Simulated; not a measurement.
C$_{10}$H$_{10}$Ru (charge +1, doublet)

The calculation's input:

```
crystal:
  periodic: [false, false, false]
  atoms:
    - {symbol: Ru, position_ang: [0.000304, -0.000210, 0.000007]}
    - {symbol: C, position_ang: [0.669107, -1.006619, 1.880571]}
    - {symbol: C, position_ang: [-0.757242, -0.985355, 1.895580]}
    - {symbol: C, position_ang: [-1.173906, 0.378476, 1.867547]}
    - {symbol: C, position_ang: [-0.005063, 1.210907, 1.834969]}
    - {symbol: C, position_ang: [1.143302, 0.348328, 1.843568]}
    - {symbol: H, position_ang: [1.290366, -1.904206, 1.882960]}
    - {symbol: H, position_ang: [-1.412692, -1.857143, 1.910027]}
    - {symbol: H, position_ang: [-2.208853, 0.725622, 1.854861]}
    - {symbol: H, position_ang: [0.010724, 2.301403, 1.841062]}
    - {symbol: H, position_ang: [2.185939, 0.668002, 1.858229]}
    - {symbol: C, position_ang: [0.799335, 0.952417, -1.893294]}
    - {symbol: C, position_ang: [-0.625380, 1.037386, -1.867935]}
    - {symbol: C, position_ang: [-1.157969, -0.297158, -1.838517]}
    - {symbol: C, position_ang: [-0.048143, -1.208534, -1.843328]}
    - {symbol: C, position_ang: [1.154496, -0.428390, -1.879123]}
    - {symbol: H, position_ang: [1.493143, 1.794012, -1.906664]}
    - {symbol: H, position_ang: [-1.206344, 1.961455, -1.865493]}
    - {symbol: H, position_ang: [-2.213447, -0.571736, -1.850236]}
    - {symbol: H, position_ang: [-0.110746, -2.297299, -1.853612]}
    - {symbol: H, position_ang: [2.173061, -0.821358, -1.871158]}
basis:
  gaussian: {orbitals: def2-TZVP, initial_orbitals: start.molden}
total_charge: 1
magnetization: {spin_polarized: true, initial_magnetization: 1}
hamiltonian: {xc: pbe0, dispersion: d4}
scf: {omitted_lower_state_checks: [starts]}
output: {orbitals: {seedname: orbitals}}
```

Command:

```sh
dft run in.yaml --threads 4 --pin off --events-out ev --progress --plain --max-ram 6963MiB
```

Geometry: r2SCAN-D4/def2-SVP; core potentials replace the inner electrons of Ru.

All numbers below come from an electronic-structure code, UKS PBE0-D4/def2-TZVP.

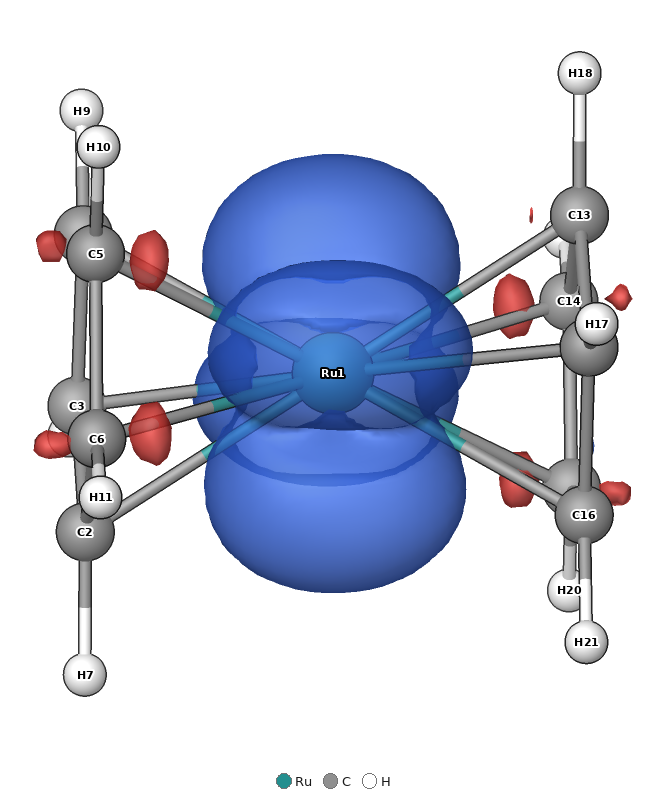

Figure 1. Isosurfaces of the spin density at +0.015 (blue) and −0.015 e/Å³ (red), seen from one side.

Question: Describe the spin distribution.

Answer: The unpaired spin (1 electron) lies mostly on Ru1 (about 0.9), in electrons by Hirshfeld's partition.

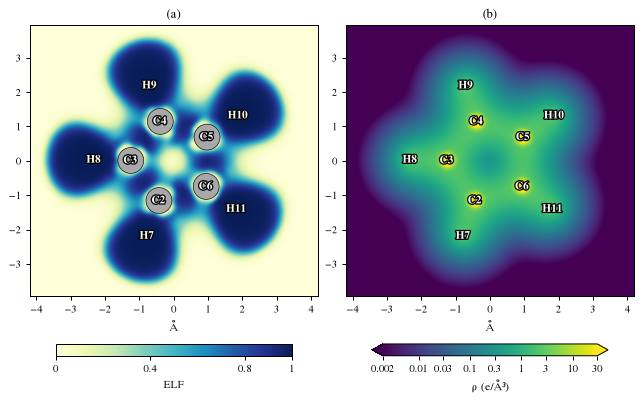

Figure 2. (a) electron localisation function; (b) electron density on the plane of atoms C5, C4 and H9. Grey discs cover the atomic cores in the ELF map.

Question: What does the map show?

Answer: Atoms in the plane: C and H.
C–C (1.43 Å): ρ at the midpoint is about 2 e/Å³; the ELF peaks at about 0.95 between the atoms (localised, covalent bonding).
C–H (1.09 Å): the density is about 2.1 e/Å³ at the midpoint; the ELF climbs to about 1 towards the hydrogen, as it does in any bond to H: a covalent bond by its length.

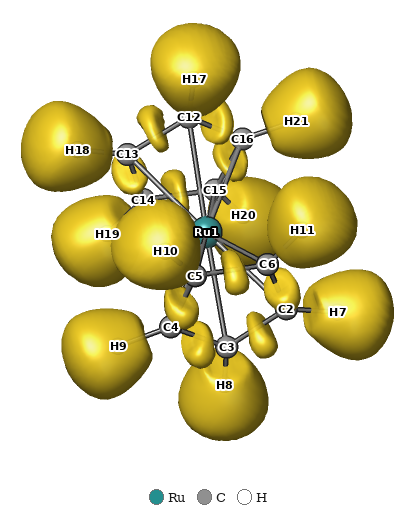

Figure 3. Isosurface of the electron localisation function at 0.85 (yellow), seen at an oblique angle. Core shells and regions of very low density are left out.

Question: What do the ELF domains correspond to?

Answer: At this value the surface marks out ten regions between bonded C–C atoms (shared pairs) and ten regions around hydrogen nuclei.


 C–Ru (2.19 Å): the ELF peaks at about 0.65 in the valence shell of C, 0.7 Å from its nucleus, and is about 0.25 at the midpoint.

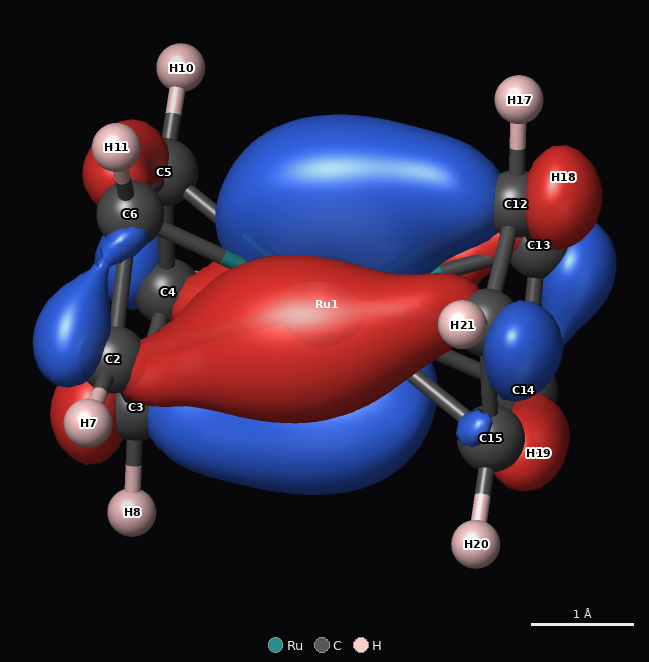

Figure 4. The LUMO (β) at ±0.08 Å⁻³ᐟ² (red and blue are the two phases), seen at a tilt.

Question: Describe this orbital and give its energy.

Answer: By Hirshfeld shares it lies mainly on Ru1 (about 75 %). Its energy is −8.29 eV.

The PBE0-D4/def2-TZVP single point behind this (21 atoms in its input) took 2.1 min on 4 threads of Intel Xeon at 2.6 GHz. The host was shared, so the time is rough. The program was a development build.
